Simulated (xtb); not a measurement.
# One shape, several levels: AlSiH4OF (SMILES O[SiH](F)[AlH2])

Aim: a comparison of 3 runs (GFN-FF, GFN0-xTB, GFN1-xTB) of AlSiH4OF. 

The calculation is run with xtb 6.7.1.

4 further runs of the same task are left out: 4 set aside as unsound or not needed.

## 1. The system as given

The species is AlSiH4OF (8 atoms), meant as a singlet with charge 0. As SMILES, `O[SiH](F)[AlH2]`. The shape was relaxed beforehand at GFN2-xTB. This is one conformer, not always the lowest.

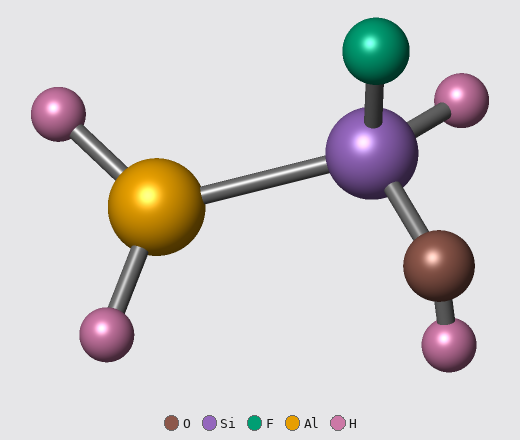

Viewed from a chosen angle; oxygen brown, silicon purple, fluorine teal, aluminium amber, hydrogen pink.

## 2. Energy and gradient at GFN-FF (run 1)

start.xyz reads:

```xyz
8

O      0.31550500     1.74899900    -0.44733100
Si     0.46207100     0.48859000     0.58797200
F      2.05572200     0.23716700     0.45888100
Al    -0.66707500    -1.46012000    -0.38345400
H     -0.52221800     2.14294500    -0.66281600
H      0.39476600     1.02805000     1.96241200
H     -0.54031400    -2.90562000     0.19357800
H     -1.40615600    -1.33711200    -1.76504200
```

On the command line:

```console
xtb -u 0 --gfnff --grad -- start.xyz > xtb.out
```

Log:

```text
* xtb version 6.7.1
[...]
         ::                     SUMMARY                     ::
         :::::::::::::::::::::::::::::::::::::::::::::::::::::
         :: total energy              -0.661482733206 Eh    ::
         :: gradient norm              0.043550673452 Eh/a0 ::
         ::.................................................::
         :: bond energy               -0.611994050386 Eh    ::
         :: angle energy               0.004966003382 Eh    ::
         :: torsion energy             0.000080816761 Eh    ::
         :: repulsion energy           0.045797012211 Eh    ::
         :: electrostat energy        -0.097637091889 Eh    ::
         :: dispersion energy         -0.002763612578 Eh    ::
         :: HB energy                  0.000000000000 Eh    ::
         :: XB energy                  0.000000000000 Eh    ::
         :: bonded atm energy          0.000068189293 Eh    ::
         :: external energy            0.000000000000 Eh    ::
         :: add. restraining           0.000000000000 Eh    ::
         :: total charge              -0.000000000000 e     ::
[...]
molecular dipole:
                 x           y           z       tot (Debye)
 q only:       -1.654      -0.643       0.168       4.531
           -------------------------------------------------
          | TOTAL ENERGY               -0.661482733206 Eh   |
          | GRADIENT NORM               0.043550673452 Eh/α |
           -------------------------------------------------
########################################################################
[WARNING] Runtime exception occurred
-1- gfnff_setup: Could not read topology file.
########################################################################
[...]
```

Standard error:

```text
normal termination of xtb
```

Run time: 0.026 s. Hardware: 1 thread of Intel Xeon Platinum 8259CL at 2.50GHz (Skylake/Cascade Lake), shared host.

## 3. Energy and gradient at GFN0-xTB (run 2)

start.xyz reads:

```xyz
8
start
O      0.31550     1.74900    -0.44733
Si     0.46207     0.48859     0.58797
F      2.05572     0.23717     0.45888
Al    -0.66708    -1.46012    -0.38345
H     -0.52222     2.14294    -0.66282
H      0.39477     1.02805     1.96241
H     -0.54031    -2.90562     0.19358
H     -1.40616    -1.33711    -1.76504
```

On the command line:

```console
xtb --grad --gfn0 -c 0 -- start.xyz > start.out 2> xtb.err
```

Log:

```text
* xtb version 6.7.1
[...]
[WARNING] Please study the warnings concerning your input carefully
-1- prog_main_parseArguments: The use of '--gfn0' is discouraged, please use '--gfn 0' next time
########################################################################
[...]
          :  # basis functions                  36          :
[...]
          :  # electrons                        24          :
[...]
 Zeroth order Hamiltonian       ...        0 min,  0.000 sec ( 12.246%)
[...]
         ::                     SUMMARY                     ::
         :::::::::::::::::::::::::::::::::::::::::::::::::::::
         :: total energy             -12.570888748982 Eh    ::
         :: gradient norm              0.043938884203 Eh/a0 ::
         :: HOMO-LUMO gap              3.458849954534 eV    ::
         ::.................................................::
         :: H0 energy                -12.514736576786 Eh    ::
         :: repulsion energy           0.078732974771 Eh    ::
         :: electrostat energy        -0.133332824296 Eh    ::
         :: -> Gsolv                   0.000000000000 Eh    ::
         ::    -> Gsasa                0.000000000000 Eh    ::
         ::    -> Gshift               0.000000000000 Eh    ::
         :: dispersion energy         -0.001552315798 Eh    ::
         :: short-range corr.         -0.000000006873 Eh    ::
         :: add. restraining           0.000000000000 Eh    ::
         :: total charge              -0.000000000000 e     ::
         :::::::::::::::::::::::::::::::::::::::::::::::::::::
[...]
        12        2.0000           -0.3942544             -10.7282 (HOMO)
        13                         -0.2671440              -7.2694 (LUMO)
[...]
     #   Z          covCN         q      C6AA      α(0)
     1   8 O        1.576    -0.707    27.725     7.119
     2  14 Si       3.279     0.603   154.967    24.613
     3   9 F        0.705    -0.276    12.106     4.009
     4  13 Al       2.642     0.235   142.363    23.278
     5   1 H        0.808     0.325     0.651     1.267
     6   1 H        0.914    -0.073     4.700     3.391
     7   1 H        0.878    -0.058     4.309     3.250
     8   1 H        0.875    -0.050     4.099     3.170
[...]
          | TOTAL ENERGY              -12.570888748982 Eh   |
          | GRADIENT NORM               0.043938884203 Eh/α |
          | HOMO-LUMO GAP               3.458849954534 eV   |
           -------------------------------------------------
[...]
```

Standard error:

```text
normal termination of xtb
```

It took 0.038 s on 1 thread of Intel Xeon Platinum 8259CL at 2.50GHz (Skylake/Cascade Lake), shared host.

## 4. Energy and forces at GFN1-xTB (run 3)

coord reads:

```
$coord
      0.596218040950      3.305129102244     -0.845333077055  o
      0.873187640132      0.923301287231      1.111106048948  si
      3.884751568368      0.448180675799      0.867159413794  f
     -1.260589054585     -2.759226909089     -0.724623041392  al
     -0.986848997350      4.049579150136     -1.252540711020  h
      0.745999623314      1.942732942422      3.708421223679  h
     -1.021045481301     -5.490826022235      0.365809403753  h
     -2.657249728499     -2.526775477951     -3.335445978462  h
$end
```

On the command line:

```console
xtb coord --json --gfn 1 --grad --uhf 0 > coord.out 2> xtb.err
```

Log:

```text
* xtb version 6.7.1
[...]
          :  # basis functions                  36          :
[...]
          :  # electrons                        24          :
[...]
          :  Hamiltonian                  GFN1-xTB          :
[...]
          :  net charge                          0          :
          :  unpaired electrons                  0          :
[...]
   *** convergence criteria satisfied after 9 iterations ***
[...]
         ::                     SUMMARY                     ::
         :::::::::::::::::::::::::::::::::::::::::::::::::::::
         :: total energy             -15.276567537191 Eh    ::
         :: gradient norm              0.029209496684 Eh/a0 ::
         :: HOMO-LUMO gap              4.785088168498 eV    ::
         ::.................................................::
         :: SCC energy               -15.341634790064 Eh    ::
         :: -> electrostatic           0.054735610465 Eh    ::
         :: repulsion energy           0.067098825758 Eh    ::
         :: dispersion energy         -0.002031572885 Eh    ::
         :: halogen bond corr.         0.000000000000 Eh    ::
         :: add. restraining           0.000000000000 Eh    ::
         :: total charge              -0.000000000000 e     ::
         :::::::::::::::::::::::::::::::::::::::::::::::::::::
[...]
        12        2.0000           -0.3937457             -10.7144 (HOMO)
        13                         -0.2178970              -5.9293 (LUMO)
[...]
     #   Z sym  total        # sym  WBO       # sym  WBO       # sym  WBO
 ---------------------------------------------------------------------------
     1   8 o    2.259 --     2 si   1.350     5 h    0.836
     2  14 si   4.475 --     1 o    1.350     3 f    1.221     6 h    0.878
                             4 al   0.874
     3   9 f    1.309 --     2 si   1.221
     4  13 al   2.728 --     2 si   0.874     7 h    0.845     8 h    0.842
     5   1 h    0.874 --     1 o    0.836
     6   1 h    0.993 --     2 si   0.878
     7   1 h    0.972 --     4 al   0.845
     8   1 h    0.972 --     4 al   0.842
 ---------------------------------------------------------------------------
[...]
          | TOTAL ENERGY              -15.276567537191 Eh   |
          | GRADIENT NORM               0.029209496684 Eh/α |
          | HOMO-LUMO GAP               4.785088168498 eV   |
           -------------------------------------------------
[...]
```

Standard error:

```text
normal termination of xtb
```

It took 0.05 s on 1 thread of Intel Xeon Platinum 8259CL at 2.50GHz (Skylake/Cascade Lake), shared host.

## 5. The series

| run | level | energy (Eh) | dipole moment (D) | dispersion energy (kJ/mol) | largest force (eV/Å) | wall time |
| --- | --- | --- | --- | --- | --- | --- |
| 1 | GFN-FF | -0.661483 | 4.53 | -7.26 | 1.413 | 0.026 s |
| 2 | GFN0-xTB | -12.570889 | 3.65 | -4.08 | 1.560 | 0.038 s |
| 3 | GFN1-xTB | -15.276568 | 3.90 | -5.33 | 0.820 | 0.05 s |

## 6. What came out

| quantity | value |
| --- | --- |
| run 3: total energy | -15.27657 Eh |
| run 3: dipole moment | 3.90 D |
| run 3: HOMO energy | -10.71 eV |
| run 3: LUMO energy | -5.93 eV |
| run 3: HOMO–LUMO gap | 4.79 eV |
| run 3: dispersion energy | -5.33 kJ/mol |
| run 3: largest force on an atom | 0.820 eV/Å |

What this shows: The dipole moment (its size) runs from 3.65 D (GFN0-xTB) to 4.53 D (GFN-FF). Force-field and semi-empirical energies have zeros of their own, so their totals don't compare. All runs together took 0.11 s, the longest 0.05 s.
